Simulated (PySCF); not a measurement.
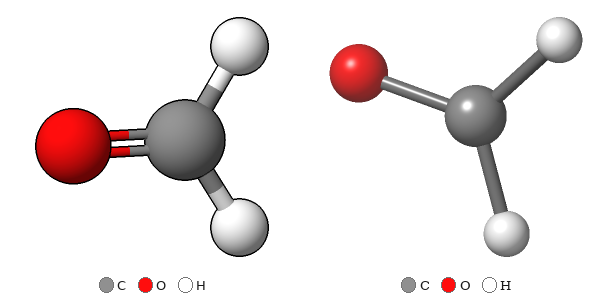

Both panels show the same species.

Computed geometry: B3LYP/def2-TZVP optimisation.

Identify the structure.

It has 4 atoms: 1 carbon, 2 hydrogen and 1 oxygen (CH₂O). As SMILES it reads `C=O`. Among its groups: aldehyde. The point group is C2v. All atoms lie on one plane. Coordination: 1 C trigonal planar.

Time and hardware: the run behind this (4 atoms in its input) needed 10 s of wall time on 4 threads of AMD EPYC 7R43 (Zen 3). The host was shared with other jobs, which can slow a run.
